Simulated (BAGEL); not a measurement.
**C3H2F4 (2,3,3,3-tetrafluoropropene): B3LYP/def2-SVP (density fitting with cc-pvqz-jkfit)**

What is the energy change on altering one bond length of C3H2F4 (2,3,3,3-tetrafluoropropene) at B3LYP/def2-SVP (density fitting with cc-pvqz-jkfit)? 

The results are computed with BAGEL 1.2.2.

### Step 1. Starting point

C3H2F4: 9 atoms, total charge 0, spin state singlet. SMILES: `C=C(F)C(F)(F)F`. The shape is that of a PBE0-D4/def2-TZVP optimisation.

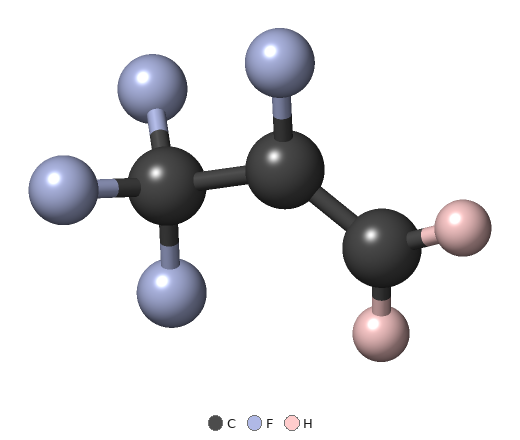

The structure, seen from a chosen angle (carbon dark grey, fluorine light blue, hydrogen pink).

### Step 2. The energy at B3LYP/def2-SVP (density fitting with cc-pvqz-jkfit)

The input, input.json:

```json
{ "bagel" : [

{
  "title" : "molecule",
  "basis" : "svp",
  "df_basis" : "cc-pvqz-jkfit",
  "angstrom" : true,
  "geometry" : [
    { "atom" : "C", "xyz" : [    0.141300,   -0.942200,    1.073600 ] },
    { "atom" : "C", "xyz" : [   -0.034700,   -0.525700,   -0.161700 ] },
    { "atom" : "F", "xyz" : [   -0.225800,   -1.353100,   -1.186000 ] },
    { "atom" : "C", "xyz" : [   -0.050500,    0.909300,   -0.615200 ] },
    { "atom" : "F", "xyz" : [   -1.218900,    1.216800,   -1.184200 ] },
    { "atom" : "F", "xyz" : [    0.143300,    1.739700,    0.407600 ] },
    { "atom" : "F", "xyz" : [    0.905600,    1.134000,   -1.519800 ] },
    { "atom" : "H", "xyz" : [    0.136100,   -1.999400,    1.302000 ] },
    { "atom" : "H", "xyz" : [    0.292200,   -0.225700,    1.866800 ] }
  ]
},
{
  "title" : "ks",
  "xc_func" : "b3lyp"
},
{
  "title" : "print",
  "file" : "orbitals.molden",
  "orbitals" : true
}

]}
```

On the command line:

```sh
$ BAGEL_NUM_THREADS=1 BAGEL input.json > input.out
```

Output:

```text
* using 1 threads per process

  ===============================================================
  ===============================================================

  *** Geometry ***

  { "atom" : "C", "xyz" : [      0.267018,     -1.780500,      2.028810 ] },
  { "atom" : "C", "xyz" : [     -0.065573,     -0.993429,     -0.305569 ] },
  { "atom" : "F", "xyz" : [     -0.426700,     -2.556988,     -2.241215 ] },
  { "atom" : "C", "xyz" : [     -0.095431,      1.718328,     -1.162560 ] },
  { "atom" : "F", "xyz" : [     -2.303387,      2.299419,     -2.237814 ] },
  { "atom" : "F", "xyz" : [      0.270798,      3.287557,      0.770252 ] },
  { "atom" : "F", "xyz" : [      1.711336,      2.142949,     -2.872006 ] },
  { "atom" : "H", "xyz" : [      0.257192,     -3.778318,      2.460423 ] },
  { "atom" : "H", "xyz" : [      0.552178,     -0.426511,      3.527741 ] },

  Number of auxiliary basis functions:      844

  Since a DF basis is specified, we compute 2- and 3-index integrals:
    o Being stored without compression. Storage requirement is 0.079 GB

  Number of basis functions:      108
  Number of electrons      :       56

    * METHOD: MOLECULE                             1.18

  *** Kohn-Sham DFT ***

    * Removing 18416 points whose weight is below 1.00e-10
    * Grid points: 115738

  === Nuclear Repulsion ===
   334.1960363096

       - DIIS with orbital gradients will be used.

  === KS iteration (b3lyp / svp) ===
      0       -462.65796583          0.11856779           1.06
      1       -273.01772271          0.22673495           0.93
      2       -369.91263917          0.17946212           0.89
      3       -401.17382512          0.23675650           0.94
      4       -511.68413254          0.05441812           1.01
      5       -505.64048213          0.08308401           0.94
      6       -514.33929554          0.01241034           0.99
      7       -514.39148835          0.00981704           1.01
      8       -514.46153388          0.00427323           0.95
      9       -514.47175619          0.00175426           0.93
     10       -514.47411715          0.00042137           1.00
     11       -514.47426917          0.00010576           1.01
     12       -514.47427748          0.00003908           0.97
     13       -514.47427854          0.00001118           0.98
     14       -514.47427863          0.00000272           0.96
     15       -514.47427863          0.00000204           1.11
     16       -514.47427863          0.00000039           0.97
     17       -514.47427863          0.00000008           0.95
     18       -514.47427863          0.00000002           1.00
     19       -514.47427863          0.00000001           0.95
    * SCF iteration converged.

    * Permanent dipole moment:
           (   -0.091077,     0.356070,    -0.670382) a.u.

    * METHOD: KS                                  20.86

    * METHOD: PRINT                                0.07

  ===============================================================
```

Run time: 23 s. Hardware: 1 thread of AMD EPYC 7R43 (Zen 3), shared host; peak memory 0.62 GiB.

### Step 3. The distorted shape, same level

The input, job.json:

```json
{ "bagel": [

{
  "title": "molecule",
  "basis": "svp",
  "df_basis": "cc-pvqz-jkfit",
  "angstrom": true,
  "geometry": [
    { "atom": "C", "xyz": [    0.146039,   -1.372654,    1.209635 ] },
    { "atom": "C", "xyz": [   -0.029961,   -0.956154,   -0.025665 ] },
    { "atom": "F", "xyz": [   -0.221061,   -1.783554,   -1.049965 ] },
    { "atom": "C", "xyz": [   -0.050500,    0.909300,   -0.615200 ] },
    { "atom": "F", "xyz": [   -1.218900,    1.216800,   -1.184200 ] },
    { "atom": "F", "xyz": [    0.143300,    1.739700,    0.407600 ] },
    { "atom": "F", "xyz": [    0.905600,    1.134000,   -1.519800 ] },
    { "atom": "H", "xyz": [    0.140839,   -2.429854,    1.438035 ] },
    { "atom": "H", "xyz": [    0.296939,   -0.656154,    2.002835 ] }
  ]
},
{ "title": "ks", "xc_func": "b3lyp" },
{ "title": "print", "file": "orbitals.molden", "orbitals": true }

]}
```

On the command line:

```sh
$ BAGEL_NUM_THREADS=1 BAGEL job.json > job.out
```

Output:

```text
* using 1 threads per process

  ===============================================================
  ===============================================================

  *** Geometry ***

  { "atom" : "C", "xyz" : [      0.275974,     -2.593940,      2.285879 ] },
  { "atom" : "C", "xyz" : [     -0.056618,     -1.806869,     -0.048500 ] },
  { "atom" : "F", "xyz" : [     -0.417745,     -3.370429,     -1.984146 ] },
  { "atom" : "C", "xyz" : [     -0.095431,      1.718328,     -1.162560 ] },
  { "atom" : "F", "xyz" : [     -2.303387,      2.299419,     -2.237814 ] },
  { "atom" : "F", "xyz" : [      0.270798,      3.287557,      0.770252 ] },
  { "atom" : "F", "xyz" : [      1.711336,      2.142949,     -2.872006 ] },
  { "atom" : "H", "xyz" : [      0.266147,     -4.591759,      2.717492 ] },
  { "atom" : "H", "xyz" : [      0.561133,     -1.239951,      3.784810 ] },

  Number of auxiliary basis functions:      844

  Since a DF basis is specified, we compute 2- and 3-index integrals:
    o Being stored without compression. Storage requirement is 0.079 GB

  Number of basis functions:      108
  Number of electrons      :       56

    * METHOD: MOLECULE                             1.17

  *** Kohn-Sham DFT ***

    * Removing 17288 points whose weight is below 1.00e-10
    * Grid points: 116866

  === Nuclear Repulsion ===
   313.9584560333

       - DIIS with orbital gradients will be used.

  === KS iteration (b3lyp / svp) ===
      0       -461.71095199          0.11406845           1.02
      1       -261.68598582          0.20960618           0.97
      2       -335.59912663          0.16807825           0.98
      3       -323.77903873          0.21388444           0.96
      4       -499.55523473          0.08004309           1.07
      5       -505.31711353          0.08707093           1.04
      6       -505.50176632          0.07318680           0.99
      7       -513.95464497          0.02174077           1.07
      8       -514.13544684          0.01979172           1.04
      9       -514.38512279          0.00558295           1.05
     10       -514.40913266          0.00376887           0.99
     11       -514.41905657          0.00159406           1.03
     12       -514.42100439          0.00041641           0.98
     13       -514.42115424          0.00007035           0.96
     14       -514.42115752          0.00003205           0.98
     15       -514.42115813          0.00001816           1.00
     16       -514.42115834          0.00000513           0.97
     17       -514.42115836          0.00000214           1.11
     18       -514.42115836          0.00000063           1.25
     19       -514.42115836          0.00000011           1.06
     20       -514.42115836          0.00000007           1.16
     21       -514.42115836          0.00000002           1.37
     22       -514.42115836          0.00000001           1.21
    * SCF iteration converged.

    * Permanent dipole moment:
           (   -0.078353,     0.294948,    -0.573736) a.u.

    * METHOD: KS                                  25.58

    * METHOD: PRINT                                0.09

  ===============================================================
```

Wall time 28 s (1 thread of AMD EPYC 7R43 (Zen 3), shared host); peak memory 0.63 GiB.

### Step 4. What came out

At B3LYP/def2-SVP (density fitting with cc-pvqz-jkfit):

| quantity | value |
| --- | --- |
| first shape: total energy | -514.47428 Eh |
| first shape: dipole moment | 1.94 D |
| first shape: HOMO energy | -8.16 eV |
| first shape: LUMO energy | -0.71 eV |
| first shape: HOMO–LUMO gap | 7.45 eV |
| distorted shape: total energy | -514.42116 Eh |
| distorted shape: dipole moment | 1.65 D |
| distorted shape: HOMO energy | -7.97 eV |
| distorted shape: LUMO energy | -0.28 eV |
| distorted shape: HOMO–LUMO gap | 7.69 eV |
| energy change with the C2–C4 bond stretched from 1.505 to 1.956 Å | 1.445 eV |

**Reading.** With the C2–C4 bond stretched from 1.505 to 1.956 Å the energy rises by 1.45 eV (33 kcal/mol). The first shape isn't relaxed at this level, so the change isn't measured from a minimum.
